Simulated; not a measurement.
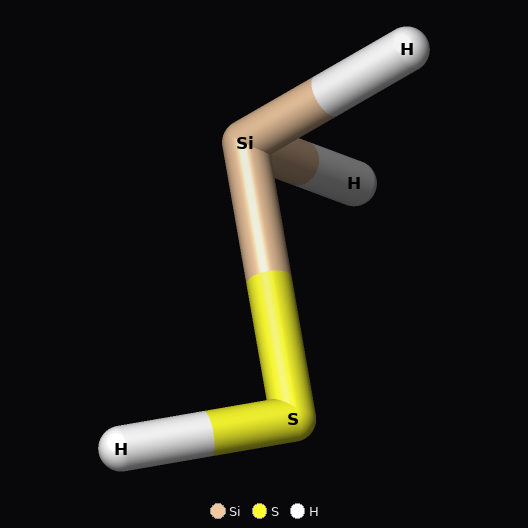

Charge −1, singlet. The computed structure is the end point of a PBE0-D4/def2-TZVPD optimisation. No frequency run is at hand to confirm it as a minimum. Properties computed with RKS PBE0-D4/def2-TZVPPD.

Q: Estimate the HOMO energy (Kohn–Sham orbital).

A: −0.39 eV.

Timing: the PBE0-D4/def2-TZVPPD run behind this (5 atoms in its input) took 1.6 s on 2 threads of Arm Neoverse V2. The host was shared, so the time is rough. The program was a development build.
